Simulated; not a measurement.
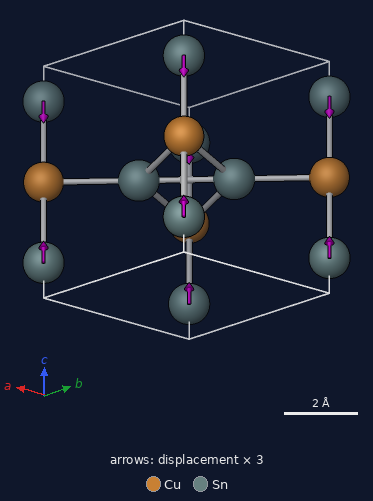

A relaxation of solid CuSn4 (a generated structure, set up in P6/mmm) (coarse preliminary run). The starting structure is drawn; purple arrows show the displacements (the part carried along by the change of the cell is left out), 3 times their true length.

The picture is a ball-and-stick view of the cell of the calculation, seen from a free direction.

Level of theory: DFT PBE, scalar-relativistic, plane waves, PAW. Settings: plane-wave cutoff 420 eV; k-point mesh 6 × 6 × 2; occupations gaussian; smearing width 0.1 eV; no spin polarisation; cell and atoms relaxed; force threshold 0.04 eV/Å; at most 70 steps.

Which element moves most?

Answer. Tin: up to 0.24 Å, against 0.00 Å for copper.

What happened in the run?

Answer. The largest moves relative to the cell, 0.24 Å, are those of Sn atoms. Cu stays in place. The drawn cell changes as follows: a = b 4.535 → 5.122 Å (+13.0 %), c 7.495 → 7.907 Å (+5.5 %); the volume changes by +34.6 %. Near-neighbour distances that change, for instance: Sn–Sn 2.283 → 2.889 Å, Sn–Sn 2.618 → 2.957 Å, Cu–Sn 2.618 → 2.957 Å, Cu–Sn 2.606 → 2.509 Å. The space group stays P6/mmm (No. 191). After 6 accepted moves (8 points after the start) the energy has fallen by 642 meV per atom. The largest force component goes from 7 to 0.012 eV/Å. The pressure goes from 19.71 to −0.06 GPa. The SCF was repeated twice at an unchanged geometry on a basis and grid sized afresh for the cell, which shifted the energy by 6.3 meV per atom at most. The run took 2.1 min on 1 thread of Intel(R) Xeon(R) Processor @ 2.50GHz (Skylake/Cascade Lake) (shared host), peak memory 0.5 GiB.

Limits of the set-up: the k-point mesh is coarse for a cell with partly filled bands.
